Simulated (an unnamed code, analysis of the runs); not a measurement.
# Scatterers in a linear Pt chain, part 3 of 4

Aim: how strongly do single defects scatter electrons in this chain?

unnamed code; DFT PBE, plane waves, PAW; relaxation of a chain's period (the session's first sound run).

So far, transmission at the energy nearest the Fermi level, one spin: step 4 (transmission, 13 atoms, defect one atom moved sideways, not …) 1.67.

### Step 6. Relaxation of the scattering region

This step: DFT PBE, plane waves, PAW; relaxation of a junction in a chain, ends held (unnamed code).

System of this step: linear Pt chain, HH set into the chain. The cell holds 15 atoms: 13 Pt and 2 H. Its edges and angles: a = 7.500 Å, b = 7.500 Å, c = 32.063 Å, α = 90.0°, β = 90.0°, γ = 90.0°. Regions: held atoms, 7 atoms (7 Pt); free atoms, 8 atoms (6 Pt and 2 H). Vacuum lies along a and b. The structure's axis is c.

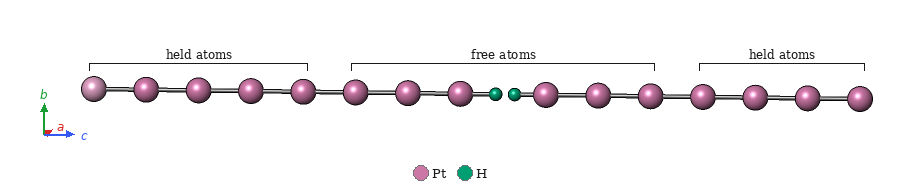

The cell of this step (platinum pink, hydrogen teal). Some periodic images of atoms are drawn too.

8 atoms at the defect are free to relax, while 7 stay where the perfect chain has them, so that the ends still repeat as a lead.

Contents of input.yaml:

```yaml
crystal:
  lattice:
    - [7.5, 0.0, 0.0]
    - [0.0, 7.5, 0.0]
    - [0.0, 0.0, 32.0631103835]
  atoms:
    - { symbol: Pt, position: [0.5, 0.5, 0.0] }
    - { symbol: Pt, position: [0.5, 0.5, 0.073340239] }
    - { symbol: Pt, position: [0.5, 0.5, 0.146680478] }
    - { symbol: Pt, position: [0.5, 0.5, 0.220020717] }
    - { symbol: Pt, position: [0.5, 0.5, 0.293360957] }
    - { symbol: Pt, position: [0.5, 0.5, 0.366701196] }
    - { symbol: Pt, position: [0.5, 0.5, 0.440041435] }
    - { symbol: Pt, position: [0.5, 0.5, 0.559958565] }
    - { symbol: Pt, position: [0.5, 0.5, 0.633298804] }
    - { symbol: Pt, position: [0.5, 0.5, 0.706639043] }
    - { symbol: Pt, position: [0.5, 0.5, 0.779979283] }
    - { symbol: Pt, position: [0.5, 0.5, 0.853319522] }
    - { symbol: Pt, position: [0.5, 0.5, 0.926659761] }
    - { symbol: H, position: [0.5, 0.5, 0.489521974] }
    - { symbol: H, position: [0.5, 0.5, 0.516032191] }
kpoints:
  mp_grid: { grid: [1, 1, 2] }
scf:
  occupations: { method: fermi_dirac, width: 0.05 }
hamiltonian:
  xc: pbe
relax:
  constraints: [{ sites: [0, 1, 2, 3, 10, 11, 12] }]
  f_tol: 0.03
  max_steps: 40
```

The run is started by

```sh
$ dft run input.yaml --threads 4 --pin off --max-ram 8192MiB --backend cpu --events-out ev --progress --plain --runs-dir out
```

Numbers of over 12 decimals in the logs are rounded to 6 here.

The log of the run:

```text
[...]
Crystal: 15 atoms, lattice volume = 1803.550 Å³
Basis set: ecut = 420 eV, 35395 PW (Γ), exchange–correlation on 108×108×432 points (8 copies of the dense FFT grid, shifted against one another)
Bands: 142, of which v1, the nominal top of the filled ones, is band 118 counted from 1 (117 counted from 0)
Symmetry: 8 space group operations
[...]
k-points: 2
[...]
SCF iter   1: F=—  HF=-162794.773938 eV  |F-HF|=—  |Δ(HF+E_count)|=         —  Δρ=7.72e-3  dr2=4.25e0  ethr=1.77e-3  ⟨swp⟩=7.0  Hψ=999  notcnv=0  defer=8
[...]
SCF iter  10: F=-162794.748841 eV  HF=-162794.748851 eV  |F-HF|=9.86e-6  |Δ(HF+E_count)|=   1.46e-6  Δρ=1.60e-5  dr2=1.20e-5  ethr=9.53e-9  ⟨swp⟩=4.0  Hψ=852  notcnv=0
SCF 1 converged in 10 iterations: F = -162794.748841 eV  dr2 = 1.20e-5
[...]
relax step   1: F+E_penalty+E_count = -162794.74884066 eV  Δ(F+E_penalty+E_count) = +0.000e0 eV  max|allowed force component| = 4.903e0 eV/Å  Δτ_max = 0.0000 Å  (10 SCF iters, dr2 threshold 2.25e-5 eV, accepted)
[...]
SCF iter   9: F=-162795.380202 eV  HF=-162795.380277 eV  |F-HF|=7.50e-5  |Δ(HF+E_count)|=   1.33e-5  Δρ=4.77e-5  dr2=9.13e-5  ethr=4.24e-8  ⟨swp⟩=3.0  Hψ=912  notcnv=0
SCF 2 converged in 9 iterations: F = -162795.380202 eV  dr2 = 9.13e-5
[...]
relax step   2: F+E_penalty+E_count = -162795.38020234 eV  Δ(F+E_penalty+E_count) = -6.314e-1 eV  max|allowed force component| = 1.899e0 eV/Å  Δτ_max = 0.1589 Å  (9 SCF iters, dr2 threshold 1.00e-4 eV, accepted)
SCF iter   1: F=—  HF=-162795.495385 eV  |F-HF|=—  |Δ(HF+E_count)|=         —  Δρ=3.21e-3  dr2=9.08e-1  ethr=4.81e-4  ⟨swp⟩=4.0  Hψ=555  notcnv=0  defer=15
[...]
SCF iter   8: F=-162795.467138 eV  HF=-162795.467175 eV  |F-HF|=3.63e-5  |Δ(HF+E_count)|=   1.04e-5  Δρ=2.93e-5  dr2=4.60e-5  ethr=4.24e-8  ⟨swp⟩=3.0  Hψ=793  notcnv=0
SCF 3 converged in 8 iterations: F = -162795.467138 eV  dr2 = 4.60e-5
relax step   3: F+E_penalty+E_count = -162795.46713823 eV  Δ(F+E_penalty+E_count) = -8.694e-2 eV  max|allowed force component| = 5.633e-1 eV/Å  Δτ_max = 0.0375 Å  (8 SCF iters, dr2 threshold 1.00e-4 eV, accepted)
[...]
relax step   4: F+E_penalty+E_count = -162795.47701597 eV  Δ(F+E_penalty+E_count) = -9.878e-3 eV  max|allowed force component| = 1.192e-1 eV/Å  Δτ_max = 0.0260 Å  (8 SCF iters, dr2 threshold 2.79e-5 eV, accepted)
SCF iter   1: F=—  HF=-162795.478865 eV  |F-HF|=—  |Δ(HF+E_count)|=         —  Δρ=1.58e-4  dr2=3.91e-4  ethr=1.52e-5  ⟨swp⟩=2.0  Hψ=425  notcnv=0  defer=15
[...]
SCF iter   8: F=-162795.477497 eV  HF=-162795.477497 eV  |F-HF|=2.03e-8  |Δ(HF+E_count)|=   8.55e-8  Δρ=1.11e-6  dr2=4.80e-8  ethr=4.24e-11  ⟨swp⟩=4.0  Hψ=866  notcnv=0
SCF 5 converged in 8 iterations: F = -162795.477497 eV  dr2 = 4.80e-8
[...]
relax step   5: F+E_penalty+E_count = -162795.47749742 eV  Δ(F+E_penalty+E_count) = -4.815e-4 eV  max|allowed force component| = 1.436e-3 eV/Å  Δτ_max = 0.0042 Å  (8 SCF iters, accepted)
SCF converged after 8 iterations
Free energy (F): -162795.477497 eV
[...]
Internal energy: -162795.258385 eV  (E = F + TS)
E sigma→0 (E₀):  -162795.367941 eV
Entropy (-TS):   -0.219113 eV (-14.608 meV/atom)
Fermi energy:    -2.837845 eV
[...]
--- Forces (eV/Å), atoms counted from 1 ---
  atom   1  Pt    -0.00000000     0.00000000     0.00001347
  atom   2  Pt     0.00000000     0.00000000    -0.24512520
  atom   3  Pt     0.00000000     0.00000000     0.03514566
  atom   4  Pt    -0.00000000     0.00000000    -0.70784174
  atom   5  Pt     0.00000000     0.00000000    -0.00088455
  atom   6  Pt     0.00000000     0.00000000    -0.00143564
  atom   7  Pt    -0.00000000     0.00000000     0.00120417
  atom   8  Pt     0.00000000     0.00000000     0.00069166
  atom   9  Pt     0.00000000     0.00000000    -0.00010965
  atom  10  Pt    -0.00000000     0.00000000    -0.00048484
  atom  11  Pt    -0.00000000     0.00000000     0.70825402
  atom  12  Pt    -0.00000000     0.00000000    -0.03520803
  atom  13  Pt     0.00000000     0.00000000     0.24510451
  atom  14  H      0.00000000     0.00000000     0.00100090
  atom  15  H     -0.00000000     0.00000000    -0.00032382
  max |Σ_I F_I| component: 9.34e-7 eV/Å
--- Relaxed structure (5 steps of the walk, 5 accepted, 0 SCFs on fresh bases) ---
  F+E_penalty+E_count = -162795.47749742 eV   max|allowed force component| = 1.436e-3 eV/Å
  atoms:
    - { symbol: Pt, position: [0.5, 0.5, 0.0] }
    - { symbol: Pt, position: [0.5, 0.5, 0.073340239] }
    - { symbol: Pt, position: [0.5, 0.5, 0.146680478] }
    - { symbol: Pt, position: [0.5, 0.5, 0.220021] }
    - { symbol: Pt, position: [0.5, 0.5, 0.291265] }
    - { symbol: Pt, position: [0.5, 0.5, 0.362314] }
    - { symbol: Pt, position: [0.5, 0.5, 0.434630] }
    - { symbol: Pt, position: [0.5, 0.5, 0.565365] }
    - { symbol: Pt, position: [0.5, 0.5, 0.637685] }
    - { symbol: Pt, position: [0.5, 0.5, 0.708736] }
    - { symbol: Pt, position: [0.5, 0.5, 0.779979283] }
    - { symbol: Pt, position: [0.5, 0.5, 0.853320] }
    - { symbol: Pt, position: [0.5, 0.5, 0.926659761] }
    - { symbol: H, position: [0.5, 0.5, 0.486609] }
    - { symbol: H, position: [0.5, 0.5, 0.513385] }
```

Run time: 36 s. Hardware: 4 threads of Arm Neoverse V1, shared host; peak memory 2.4 GiB; 2.4 min of CPU time.

Relaxation path:

```csv
step,energy less that of the first step (eV),largest force component (eV/Å)
1,0.0000,4.9026
2,-0.6314,1.8993
3,-0.7183,0.5633
4,-0.7282,0.1192
5,-0.7287,0.0014
```

The run keeps the 8 symmetry operations that it works with, so distortions that break them were not tested.

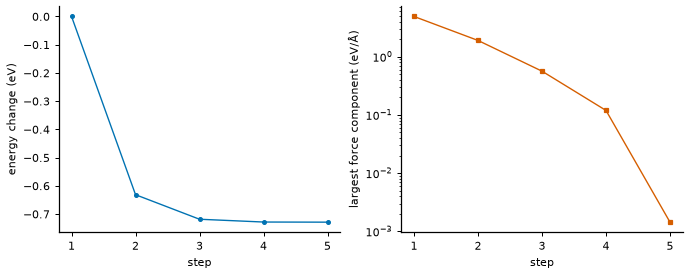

Energy and largest force along the relaxation.

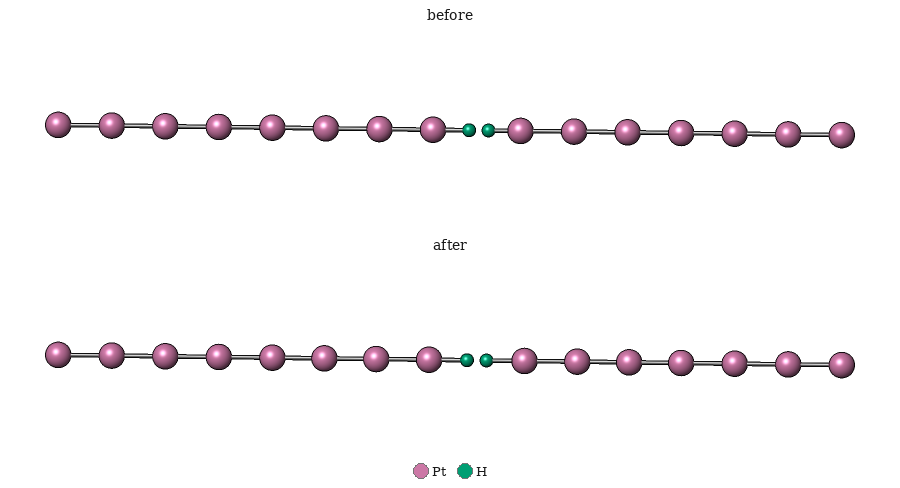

Before and after, at one scale.

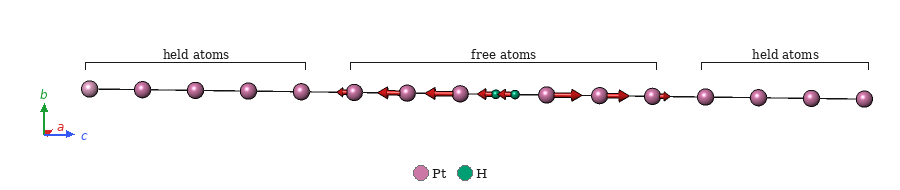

Displacements in the relaxation, exaggerated; the longest in the cell stands for 0.17 Å. Some periodic images of atoms are drawn too.

The atoms that moved most (Å):

```
atom     dx     dy      dz  length
 Pt7  0.000  0.000  -0.174   0.174
 Pt8  0.000  0.000   0.173   0.173
 Pt6  0.000  0.000  -0.141   0.141
 Pt9  0.000  0.000   0.141   0.141
 H14  0.000  0.000  -0.093   0.093
 H15  0.000  0.000  -0.085   0.085
Pt10  0.000  0.000   0.067   0.067
 Pt5  0.000  0.000  -0.067   0.067
```

Numbers from this step:

```yaml
energy_at_zero_smearing: -162795.3679 eV
```

The largest force component on a free atom ends at 0.001 eV/Å, under the limit of 0.03. The first H ends nearest to Pt at 1.67 Å.

### Step 7. Transmission, 15 atoms, defect HH set into the chain

This step: DFT PBE, plane waves, PAW; transmission of a junction in a chain (unnamed code).

The transmission is computed for this geometry in the same way.

Contents of input.yaml:

```yaml
crystal:
  lattice:
    - [7.5, 0.0, 0.0]
    - [0.0, 7.5, 0.0]
    - [0.0, 0.0, 32.0631103835]
  atoms:
    - { symbol: Pt, position: [0.5, 0.5, 0.0] }
    - { symbol: Pt, position: [0.5, 0.5, 0.073340239] }
    - { symbol: Pt, position: [0.5, 0.5, 0.146680478] }
    - { symbol: Pt, position: [0.5, 0.5, 0.220020717] }
    - { symbol: Pt, position: [0.5, 0.5, 0.2912645322] }
    - { symbol: Pt, position: [0.5, 0.5, 0.3623137114] }
    - { symbol: Pt, position: [0.5, 0.5, 0.4346300748] }
    - { symbol: Pt, position: [0.5, 0.5, 0.5653649555] }
    - { symbol: Pt, position: [0.5, 0.5, 0.6376853593] }
    - { symbol: Pt, position: [0.5, 0.5, 0.708736053] }
    - { symbol: Pt, position: [0.5, 0.5, 0.779979283] }
    - { symbol: Pt, position: [0.5, 0.5, 0.853319522] }
    - { symbol: Pt, position: [0.5, 0.5, 0.926659761] }
    - { symbol: H, position: [0.5, 0.5, 0.4866089885] }
    - { symbol: H, position: [0.5, 0.5, 0.5133846046] }
kpoints:
  mp_grid: { grid: [1, 1, 4] }
scf:
  occupations: { method: fermi_dirac, width: 0.05 }
hamiltonian:
  xc: pbe
output:
  transmission:
    e_range: [-2, 2]
    de: 0.035
    kmesh: [1, 1]
    reduced_basis: true
    leads: [[12, 0]]
  dos: { projected: true, e_range: [-4, 3] }
  write_potential: true
  write_density: true
  volumetric_format: npy
```

The log of the run:

```text
Warning: the atoms were moved onto the symmetric positions of the space group found under crystal.symmetry.tolerance 1.0e-5 (fractional; no operation is sought that the atoms, as they stand in a round, miss by more than twice it, and no atom is moved by as much as it), and the run uses the moved positions. Before a round's move an operation carried an atom to 1.55e-4 Å from where it should land, the largest such dist [...]
[...]
Crystal: 15 atoms, lattice volume = 1803.550 Å³
Basis set: ecut = 420 eV, 35395 PW (Γ)
Bands: 142, of which v1, the nominal top of the filled ones, is band 118 counted from 1 (117 counted from 0)
Symmetry: 16 space group operations
[...]
k-points: 3 of 4
[...]
SCF iter   1: F=—  HF=-162795.429303 eV  |F-HF|=—  |Δ(HF+E_count)|=         —  Δρ=6.91e-3  dr2=1.97e0  ethr=1.77e-3  ⟨swp⟩=6.7  Hψ=1559  notcnv=0  defer=12
[...]
SCF iter  13: F=-162795.466603 eV  HF=-162795.466603 eV  |F-HF|=3.31e-8  |Δ(HF+E_count)|=   3.11e-8  Δρ=1.28e-6  dr2=5.23e-8  ethr=4.24e-11  ⟨swp⟩=12.7  Hψ=1403  notcnv=0
SCF 1 converged in 13 iterations: F = -162795.466603 eV  dr2 = 5.23e-8
[...]
transmission: 40 of 240 steps passed
transmission: 80 of 240 steps passed
[...]
transmission: 240 of 240 steps passed
[...]
SCF converged after 13 iterations
Free energy (F): -162795.466603 eV
[...]
Internal energy: -162795.239873 eV  (E = F + TS)
E sigma→0 (E₀):  -162795.353238 eV
Entropy (-TS):   -0.226730 eV (-15.115 meV/atom)
Fermi energy:    -2.833732 eV
[...]
--- Band table (eV) ---
  k-point 0: bands = [... 114 lower, -3.3117, -3.2459, -2.9570, -2.8536, -2.7833, -2.7833, -2.6619, -2.5422, ... 20 higher]
  k-point 1: bands = [... 114 lower, -3.3085, -3.1711, -2.9521, -2.8126, -2.8126, -2.7679, -2.6722, -2.5405, ... 20 higher]
  k-point 2: bands = [... 114 lower, -3.3069, -3.1640, -2.9216, -2.8418, -2.8418, -2.6898, -2.5986, -2.5587, ... 20 higher]
--- Transmission ---
  basis      : 497 plane waves across, 40 finite elements along
  points     : 1, standing for a mesh of 1 x 1
[...]
filled         : 10.4 meV under the level at which it is neutral
    channels       : 4.000000e0 a spin
[...]
junction   : crystal 0 to crystal 0, 0.48 to 30.19 Å
    transmission   : 1.011654e0 a spin
[...]
conductance    : 1.3922e14 S/m² at 300 K (1.3922e14 on every other energy)
[...]
resistance     : 5.3678e-3 Ω µm² beyond half of each lead's own
```

Wall time 46 s (4 threads); peak memory 3.3 GiB.

Numbers from this step:

| Property | Result |
| --- | --- |
| energy at zero smearing | -162795.3532 eV |
| transmission at the energy nearest the Fermi level, one spin | 1.012 |
| step of the lead's Hamiltonian | 29.5 meV |
| conductance of the junction | 1.011 G₀ |

Table of transmission, one spin by energy, zero at the Fermi level:

```csv
energy (eV),"transmission, one spin"
-2.0000,0.907
-1.7550,0.921
-1.5100,0.962
-1.2650,1.00
-0.9850,1.01
-0.7400,0.994
-0.4950,1.34
-0.2500,1.02
-0.0050,1.01
0.2400,0.878
0.4850,0.807
0.7650,0.895
1.0100,0.890
1.2550,0.920
1.5000,0.940
1.7450,0.954
```

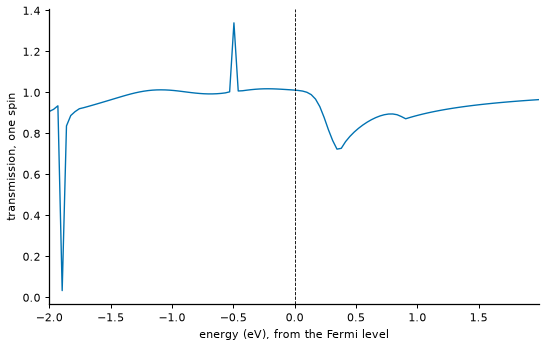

Transmission, one spin against energy.

Open channels of the lead, one spin against energy, zero at the Fermi level:

| energy (eV) | open channels of the lead, one spin |
| --- | --- |
| -2.000 | 3 |
| -1.510 | 6 |
| -0.985 | 6 |
| -0.495 | 6 |
| -0.005 | 4 |
| 0.485 | 3 |
| 1.010 | 1 |
| 1.500 | 1 |

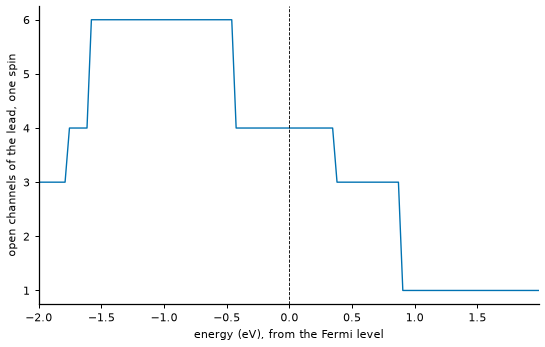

Open channels of the lead, one spin against energy.

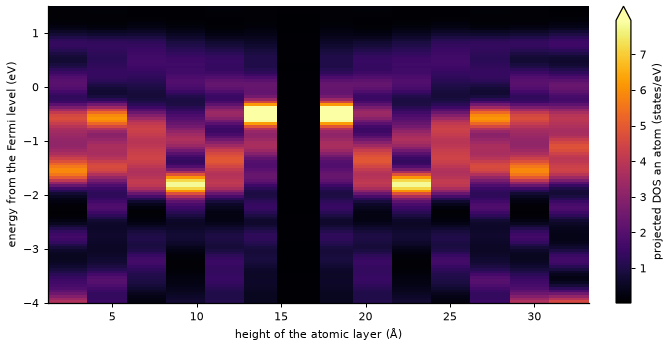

Projected DOS an atom over height of the atomic layer and energy from the Fermi level. Layers: Pt Pt Pt Pt Pt Pt H H Pt Pt Pt Pt Pt Pt Pt (hydrogen named only where alone); broadened by a Gaussian of 0.15 eV, since few k-points sample the long cell.

The conductance is 1.01 G₀, with 4 channels a spin open in the lead. The lead's Hamiltonian steps by 29.5 meV, which the program calls too much for a lead.

### Step 8. Landauer integrals, 15 atoms

This step: Landauer integrals over the computed T(E), interpolated linearly between its energies (analysis of the runs above).

Numbers from this step:

* conductance at 300 K, interpolated from T(E): 1.011 G₀
* thermopower at 300 K: 0.5530 μV/K
* Lorenz number over L0: 0.9955

T(E) held rigid; rough near sharp steps of T(E). The conductance at 300 K by shift of the leads' level:

| shift of the leads' level (eV) | conductance at 300 K (G₀) |
| --- | --- |
| -1.50 | 0.964 |
| -1.25 | 1.00 |
| -1.00 | 1.01 |
| -0.75 | 0.995 |
| -0.50 | 1.11 |
| -0.25 | 1.02 |
| 0.00 | 1.01 |
| 0.25 | 0.859 |
| 0.50 | 0.812 |
| 0.75 | 0.891 |
| 1.00 | 0.888 |
| 1.25 | 0.919 |
| 1.50 | 0.940 |

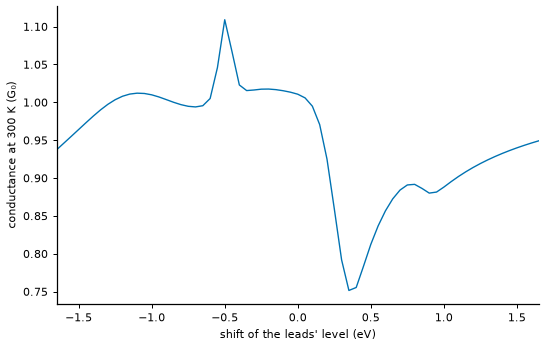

Conductance at 300 K, plotted against shift of the leads' level.

T(E) held rigid; rough near sharp steps of T(E). Thermopower at 300 K against shift of the leads' level:

```csv
shift of the leads' level (eV),thermopower at 300 K (μV/K)
-1.6,-1.38
-1.4,-1.27
-1.2,-0.540
-1.0,0.335
-0.8,0.388
-0.6,-3.23
-0.4,3.10
-0.2,0.0459
0.0,0.553
0.2,8.79
0.4,-3.32
0.6,-3.06
0.8,0.353
1.0,-1.13
1.2,-0.875
1.4,-0.623
1.6,-0.465
```

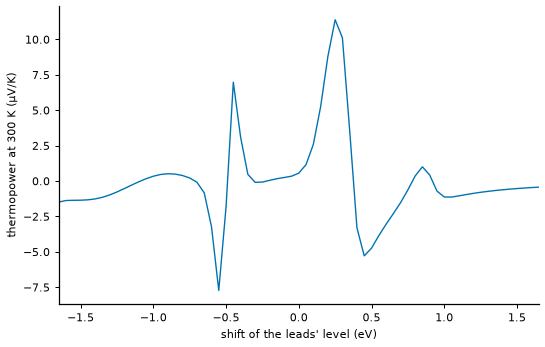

Thermopower at 300 K against shift of the leads' level.

The two levels move by half the bias each and T(E) is held rigid. Current from the zero-bias T(E) against bias:

```
bias (V)  current from the zero-bias T(E) (μA)
   0.000                                     0
   0.100                                  7.83
   0.200                                  15.6
   0.300                                  23.4
   0.400                                  31.0
   0.500                                  38.4
   0.600                                  45.5
   0.700                                  52.5
   0.800                                  59.3
   0.900                                  66.3
   1.000                                  73.6
   1.100                                  81.0
   1.200                                  88.3
   1.300                                  95.5
   1.400                                   103
   1.500                                   110
   1.600                                   117
   1.700                                   125
   1.800                                   132
   1.900                                   139
   2.000                                   147
```

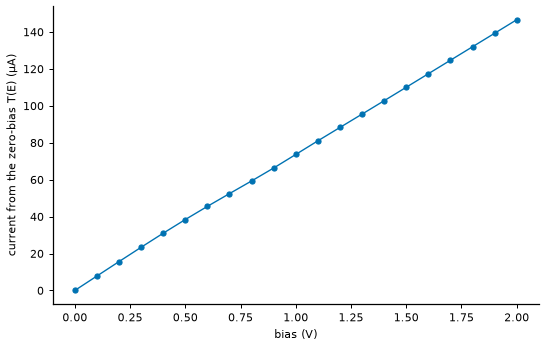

Current from the zero-bias T(E), plotted against bias.

The thermopower is 0.553 μV/K. The Lorenz ratio is 1.00, where the Wiedemann-Franz law gives 1. Moving the level by up to 0.1 eV either way gives 0.25 to 2.6 μV/K.

[end of part 3 of 4]

[Logs are printed without paths, hosts, clocks, repeated set-up lines and the standing remarks that a program may print on its own settings, such as how far it seeks lower states.]

[Hosts, paths, dates, database ids (printed as entryN), source tags and the programs' standing remarks are cut or masked in the printed files.]
